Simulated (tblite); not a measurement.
# Geometry relaxation, with input and output: C7H15OP

System: C7H15OP.
Method: GFN2-xTB geometry optimisation, gas phase (tblite 0.8.0).

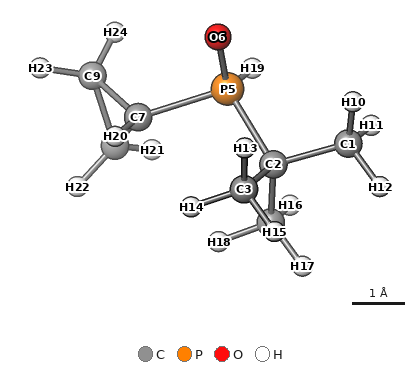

Figure 1. The input geometry (ball-and-stick view, seen at a tilt; atoms are numbered from 1 in the order of the input).

Input:
```
{"job": {"kind": "relax", "xc": "GFN2-xTB", "basis": "xTB"}, "charge": 0, "multiplicity": 1}
C     -2.262600     0.536500     1.160700
C     -1.190500    -0.022500     0.219600
C     -1.705600    -0.017500    -1.206800
C     -0.879400    -1.462200     0.644000
P      0.321800     1.024000     0.430600
O      0.101800     2.364600    -0.237300
C      1.542600     0.322300    -0.751300
C      2.505900    -0.725700    -0.249400
C      2.996100     0.660100    -0.520500
H     -2.518800     1.571500     0.895800
H     -1.924900     0.548300     2.198200
H     -3.195800    -0.055000     1.117500
H     -1.919400     1.010600    -1.535400
H     -0.985900    -0.450600    -1.907000
H     -2.647900    -0.577800    -1.296500
H     -0.456900    -1.494100     1.674300
H     -1.779500    -2.087900     0.647300
H     -0.150400    -1.937300    -0.019700
H      0.845200     0.959200     1.737900
H      1.220300     0.279600    -1.772900
H      2.430700    -1.045600     0.783300
H      2.792700    -1.510100    -0.943200
H      3.615800     0.839500    -1.383400
H      3.232600     1.289800     0.321600
```

The first line tells a small driver script what to run in tblite; the rest is the geometry in Å.

Run on 1 CPU thread, shared host.

Launch command:
```bash
OMP_NUM_THREADS=1 python <driver script> task.json out
```

Output:
```
step      E/eV     max force
  0    -795.70996    4.588
  1    -795.94616    2.817
  2    -796.05129    1.008
  3    -796.11652    0.984
  4    -796.17240    0.854
  5    -796.20693    0.450
  6    -796.22082    0.275
  7    -796.22705    0.234
  8    -796.23437    0.245
  9    -796.23969    0.237
 10    -796.24315    0.150
 11    -796.24524    0.121
 12    -796.24733    0.148
 13    -796.24957    0.134
 14    -796.25166    0.129
 15    -796.25353    0.103
 16    -796.25538    0.097
 17    -796.25722    0.102
 18    -796.25887    0.109
 19    -796.26040    0.096
 20    -796.26207    0.113
 21    -796.26396    0.108
 22    -796.26572    0.112
 23    -796.26690    0.073
 24    -796.26760    0.067
 25    -796.26818    0.064
 26    -796.26888    0.084
 27    -796.26972    0.100
 28    -796.27051    0.074
 29    -796.27105    0.049
 30    -796.27143    0.043
 31    -796.27178    0.047
 32    -796.27216    0.049
 33    -796.27251    0.039
 34    -796.27283    0.043
 35    -796.27317    0.048
 36    -796.27355    0.056
 37    -796.27392    0.046
 38    -796.27420    0.034
 39    -796.27440    0.036
 40    -796.27461    0.041
 41    -796.27488    0.045
 42    -796.27519    0.053
 43    -796.27550    0.047
 44    -796.27581    0.040
 45    -796.27610    0.040
 46    -796.27634    0.029
 47    -796.27652    0.027
 48    -796.27669    0.031
 49    -796.27690    0.033
 50    -796.27717    0.039
 51    -796.27743    0.036
 52    -796.27761    0.023
 53    -796.27771    0.018
 54    -796.27778    0.016
 55    -796.27784    0.015
 56    -796.27789    0.014
 57    -796.27793    0.015
 58    -796.27799    0.016
 59    -796.27804    0.017
 60    -796.27809    0.015
 61    -796.27812    0.014
 62    -796.27815    0.014
 63    -796.27818    0.011
 64    -796.27820    0.012
 65    -796.27822    0.011
 66    -796.27825    0.011
 67    -796.27827    0.010
 68    -796.27830    0.009
```

Trajectory as extended XYZ (Å, eV, eV/Å), 4 of the 69 frames kept, from step=0 to step=68:
```
24
Properties=species:S:1:pos:R:3:forces:R:3 step=0 energy=-795.70996
C    -2.2626    0.5365    1.1607   -0.4960   0.2740   0.0260
C    -1.1905   -0.0225    0.2196   -0.5550  -0.9290   1.0220
C    -1.7056   -0.0175   -1.2068   -0.1190   0.4880  -0.5100
C    -0.8794   -1.4622    0.6440    0.3810  -0.3370   0.6080
P     0.3218    1.0240    0.4306   -0.0680   2.2700  -3.9870
O     0.1018    2.3646   -0.2373   -0.0710  -1.2700   2.1730
C     1.5426    0.3223   -0.7513    0.8110  -0.8200   1.4940
C     2.5059   -0.7257   -0.2494    0.0880  -0.0060  -0.3880
C     2.9961    0.6601   -0.5205   -0.3950  -0.0930   0.1190
H    -2.5188    1.5715    0.8958    0.1540  -0.2540  -0.0420
H    -1.9249    0.5483    2.1982    0.0940  -0.0790  -0.0430
H    -3.1958   -0.0550    1.1175    0.4680   0.1870  -0.0530
H    -1.9194    1.0106   -1.5354    0.1800  -0.2640   0.1370
H    -0.9859   -0.4506   -1.9070   -0.1000   0.0370   0.1750
H    -2.6479   -0.5778   -1.2965    0.3550   0.0860   0.2000
H    -0.4569   -1.4941    1.6743   -0.2670   0.0900  -0.6220
H    -1.7795   -2.0879    0.6473    0.1260   0.2480  -0.0500
H    -0.1504   -1.9373   -0.0197   -0.1240   0.1830   0.0570
H     0.8452    0.9592    1.7379   -0.2150   0.0050  -0.2670
H     1.2203    0.2796   -1.7729   -0.3070   0.0590  -0.1200
H     2.4307   -1.0456    0.7833   -0.0310   0.0060  -0.1620
H     2.7927   -1.5101   -0.9432    0.0190   0.0600   0.1830
H     3.6158    0.8395   -1.3834    0.0180  -0.0060  -0.0420
H     3.2326    1.2898    0.3216    0.0550   0.0620   0.0910
24
Properties=species:S:1:pos:R:3:forces:R:3 step=23 energy=-796.26690
C    -2.2344    0.5614    1.1744    0.0070   0.0020   0.0030
C    -1.2236   -0.0668    0.2199    0.0280   0.0170   0.0150
C    -1.7388   -0.0275   -1.2144    0.0050   0.0020   0.0100
C    -0.8548   -1.4776    0.6578    0.0150   0.0160   0.0040
P     0.2692    1.0387    0.2581    0.0220  -0.0290  -0.0040
O    -0.0180    2.4405   -0.0526    0.0320  -0.0180   0.0120
C     1.5574    0.3006   -0.7924   -0.0030   0.0470  -0.0070
C     2.4979   -0.7247   -0.2418   -0.0230  -0.0170   0.0010
C     2.9840    0.6639   -0.4830   -0.0570   0.0440  -0.0130
H    -2.4259    1.5933    0.8840    0.0060  -0.0080  -0.0090
H    -1.8498    0.5622    2.1944    0.0250  -0.0050  -0.0070
H    -3.1762    0.0141    1.1616    0.0120  -0.0060  -0.0150
H    -1.8823    1.0088   -1.5194   -0.0250  -0.0070   0.0030
H    -1.0220   -0.4854   -1.8949   -0.0270  -0.0430   0.0070
H    -2.6876   -0.5543   -1.3042    0.0020   0.0070   0.0060
H    -0.4339   -1.4602    1.6620    0.0060  -0.0170  -0.0030
H    -1.7339   -2.1212    0.6705   -0.0030   0.0500  -0.0270
H    -0.1199   -1.9092   -0.0182   -0.0160  -0.0200  -0.0020
H     0.7982    0.8298    1.5402   -0.0200   0.0380  -0.0140
H     1.2754    0.2407   -1.8382    0.0220   0.0070  -0.0070
H     2.3643   -1.0431    0.7807   -0.0220  -0.0060   0.0420
H     2.8214   -1.5158   -0.9006    0.0550  -0.0120  -0.0290
H     3.6562    0.8504   -1.3077   -0.0210  -0.0150   0.0060
H     3.1653    1.3012    0.3716   -0.0190  -0.0240   0.0270
24
Properties=species:S:1:pos:R:3:forces:R:3 step=45 energy=-796.27610
C    -2.2007    0.5713    1.1826   -0.0080   0.0040   0.0050
C    -1.2136   -0.0661    0.2110   -0.0030   0.0080   0.0020
C    -1.7664   -0.0476   -1.2090   -0.0040   0.0050  -0.0100
C    -0.8563   -1.4808    0.6432    0.0050   0.0020   0.0010
P     0.2770    1.0399    0.2247   -0.0180  -0.0120   0.0170
O    -0.0082    2.4416   -0.0872   -0.0030  -0.0240  -0.0120
C     1.5670    0.3053   -0.8197   -0.0140   0.0000   0.0260
C     2.4905   -0.7228   -0.2449    0.0170   0.0150  -0.0030
C     2.9711    0.6773   -0.4394    0.0240  -0.0240   0.0090
H    -2.3970    1.6011    0.8889    0.0100   0.0040  -0.0040
H    -1.7903    0.5765    2.1924    0.0050   0.0050   0.0050
H    -3.1434    0.0262    1.1922    0.0000  -0.0100   0.0090
H    -1.8857    0.9816   -1.5461    0.0100  -0.0020   0.0010
H    -1.0907   -0.5628   -1.8904   -0.0060   0.0140  -0.0130
H    -2.7368   -0.5404   -1.2516   -0.0020   0.0010   0.0030
H    -0.4209   -1.4818    1.6408    0.0030   0.0060   0.0040
H    -1.7522   -2.0995    0.6608   -0.0030  -0.0050   0.0110
H    -0.1452   -1.9286   -0.0471    0.0100  -0.0050  -0.0050
H     0.8128    0.8426    1.5052   -0.0230   0.0090  -0.0110
H     1.3167    0.2620   -1.8735    0.0180   0.0110  -0.0100
H     2.3150   -1.0611    0.7667   -0.0120  -0.0050  -0.0380
H     2.8608   -1.4927   -0.9071    0.0070   0.0120   0.0310
H     3.6861    0.8795   -1.2223   -0.0100   0.0100  -0.0110
H     3.0988    1.2987    0.4375    0.0000  -0.0190  -0.0080
24
Properties=species:S:1:pos:R:3:forces:R:3 step=68 energy=-796.27830
C    -2.1884    0.5717    1.1879    0.0020   0.0010  -0.0020
C    -1.2174   -0.0725    0.2034   -0.0050  -0.0030  -0.0030
C    -1.7873   -0.0501   -1.2101   -0.0010   0.0000   0.0010
C    -0.8559   -1.4848    0.6400    0.0010   0.0000  -0.0020
P     0.2692    1.0373    0.2023   -0.0060  -0.0020  -0.0010
O    -0.0251    2.4297   -0.1405    0.0010   0.0020   0.0000
C     1.5795    0.3078   -0.8200   -0.0040  -0.0070   0.0000
C     2.4973   -0.7276   -0.2500   -0.0070  -0.0030  -0.0020
C     2.9782    0.6750   -0.4113   -0.0030   0.0050  -0.0010
H    -2.3927    1.5971    0.8847   -0.0080   0.0010   0.0030
H    -1.7563    0.5915    2.1888    0.0000   0.0010  -0.0020
H    -3.1280    0.0223    1.2255    0.0040   0.0010  -0.0010
H    -1.8931    0.9813   -1.5451   -0.0040   0.0010   0.0000
H    -1.1283   -0.5730   -1.9023    0.0050   0.0020   0.0070
H    -2.7660   -0.5267   -1.2412    0.0020  -0.0040   0.0040
H    -0.4035   -1.4757    1.6303    0.0040   0.0010  -0.0030
H    -1.7527   -2.1016    0.6812    0.0040   0.0010   0.0000
H    -0.1571   -1.9412   -0.0576   -0.0010   0.0020  -0.0040
H     0.7877    0.8685    1.4927    0.0050   0.0010  -0.0010
H     1.3504    0.2865   -1.8799    0.0040   0.0020   0.0030
H     2.3033   -1.0863    0.7502   -0.0050  -0.0010   0.0010
H     2.8819   -1.4846   -0.9175    0.0010  -0.0050   0.0020
H     3.7005    0.8959   -1.1822    0.0050   0.0000  -0.0040
H     3.0921    1.2794    0.4784    0.0050   0.0020   0.0070
```

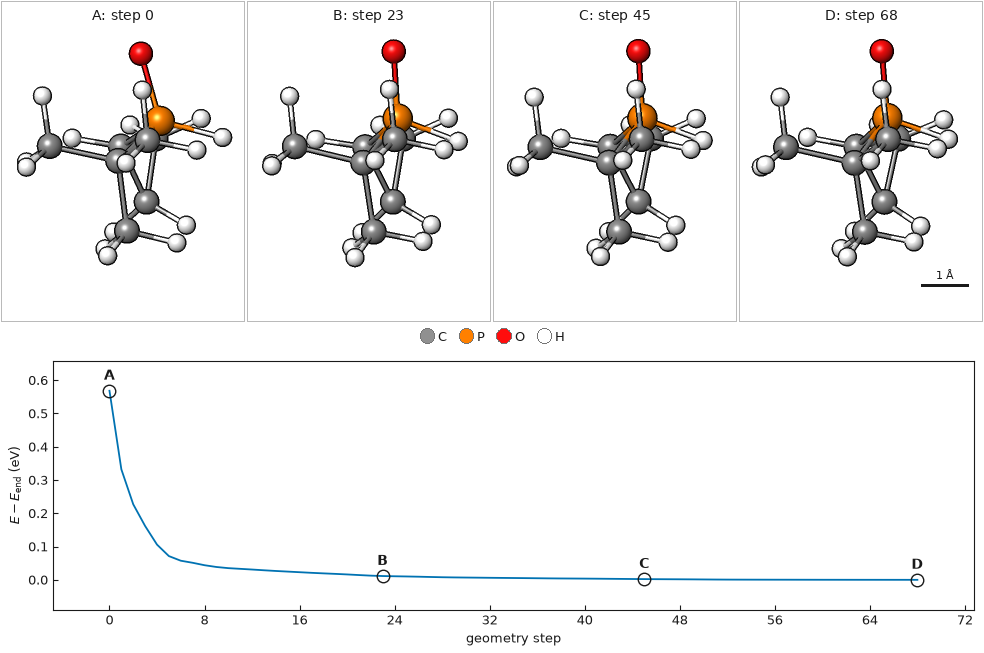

Figure 2. Frames of the relaxation (ball-and-stick view, seen at an oblique angle) above the curves, on which the letters mark them (steps are counted from 0).

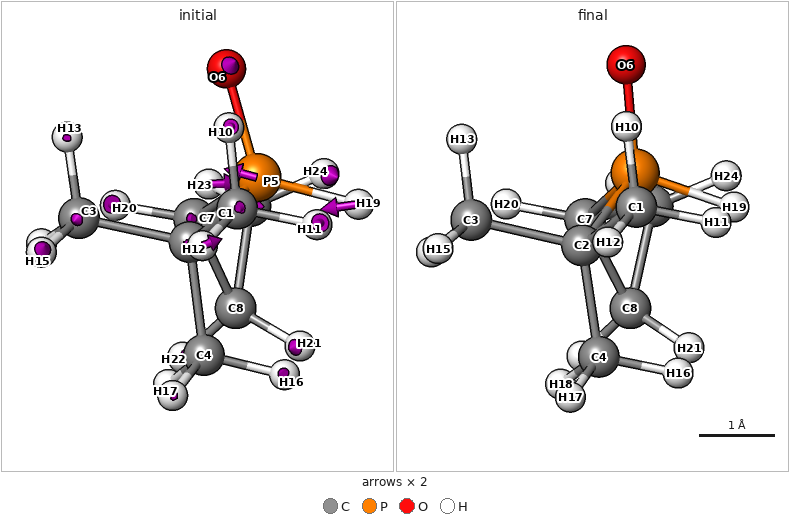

Figure 3. Before (left) and after (right) the relaxation, at one scale (ball-and-stick view, seen at an oblique angle). The pink arrows give the displacements, magnified 2 times. H19 moves most after the best rigid fit: 0.27 Å. By element the largest moves are H 0.27 Å, P 0.23 Å, O 0.17 Å, C 0.11 Å. Among the contacts that change: P5–O6 1.514 → 1.464 Å, P5–C7 1.838 → 1.815 Å, C1–H12 1.106 → 1.089 Å, C7–C8 1.509 → 1.496 Å. Among the angles that change: O6–P5–C7 98.7° → 113.3°, C2–P5–H19 112.5° → 102.9°, C7–P5–H19 109.4° → 101.7°. The energy falls by 0.568 eV in 68 geometry steps. The largest force component goes from 4 to 0.008 eV/Å. (Atoms are counted from 1 in the order of the input.)

Summary:

```tsv
quantity	value
outcome	converged
total energy	−796.2783 eV
peak memory	0.18 GiB
```
